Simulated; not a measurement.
# H10N2OSn: the cost of one run

All numbers below are computed with an electronic-structure code (RKS PBE0-D4/def2-SVP).

## (1) The starting structure

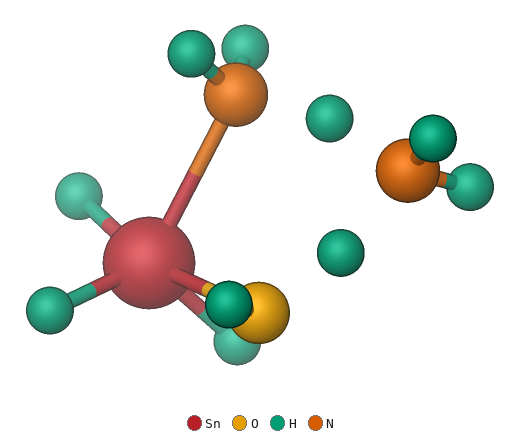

Start, viewed from a chosen angle; tin red, oxygen amber, hydrogen teal, nitrogen orange.

Structure file:

```xyz
14

Sn   -0.1040    1.8881    0.1654
O     1.3651    0.1607    0.9439
H    -1.2987    2.8637   -0.6730
H    -0.6633    1.7173    1.7364
H     1.3551    2.6632   -0.2267
H    -0.5332   -1.1538   -0.4335
N    -0.8196   -0.0535   -1.1489
H     0.7881   -0.9743    0.8466
N     0.0073   -1.9908    0.4602
H     2.1725    0.0265    0.4542
H    -1.8041    0.0101   -1.3657
H    -0.3113   -0.0981   -2.0204
H    -0.6412   -2.2677    1.1791
H     0.4874   -2.7915    0.0824
```

## (2) Pulling towards end A

Springs on the bonds that form and break draw the guess towards this end; the thresholds are loose.

File input.yaml:

```yaml
crystal:
  periodic: [false, false, false]
  atoms:
    - { symbol: Sn, position_ang: [-0.104, 1.8881, 0.1654] }
    - { symbol: O, position_ang: [1.3651, 0.1607, 0.9439] }
    - { symbol: H, position_ang: [-1.2987, 2.8637, -0.673] }
    - { symbol: H, position_ang: [-0.6633, 1.7173, 1.7364] }
    - { symbol: H, position_ang: [1.3551, 2.6632, -0.2267] }
    - { symbol: H, position_ang: [-0.5332, -1.1538, -0.4335] }
    - { symbol: "N", position_ang: [-0.8196, -0.0535, -1.1489] }
    - { symbol: H, position_ang: [0.7881, -0.9743, 0.8466] }
    - { symbol: "N", position_ang: [0.0073, -1.9908, 0.4602] }
    - { symbol: H, position_ang: [2.1725, 0.0265, 0.4542] }
    - { symbol: H, position_ang: [-1.8041, 0.0101, -1.3657] }
    - { symbol: H, position_ang: [-0.3113, -0.0981, -2.0204] }
    - { symbol: H, position_ang: [-0.6412, -2.2677, 1.1791] }
    - { symbol: H, position_ang: [0.4874, -2.7915, 0.0824] }
basis:
  gaussian: { orbitals: def2-SVP }
hamiltonian:
  xc: pbe0
  dispersion: d4
relax:
  f_tol: 0.15
  max_steps: 25
  restrain:
    - { distance: [0, 6], at: 3.4, k: 30.0 }
    - { distance: [5, 8], at: 2.32, k: 30.0 }
    - { distance: [7, 1], at: 2.27, k: 30.0 }
    - { distance: [0, 1], at: 2.05, k: 30.0 }
    - { distance: [5, 6], at: 1.02, k: 30.0 }
    - { distance: [7, 8], at: 1.02, k: 30.0 }
output:
  orbitals: {}
```

The run is started by

```sh
$ dft run input.yaml --threads 2 --pin off --max-ram 3072MiB --backend cpu --events-out ev --progress --plain --runs-dir out
```

What time and memory should one allow on 2 threads of Intel Xeon 6975P-C (Granite Rapids), shared host?

About 35 s, with a peak of 0.31 GiB.
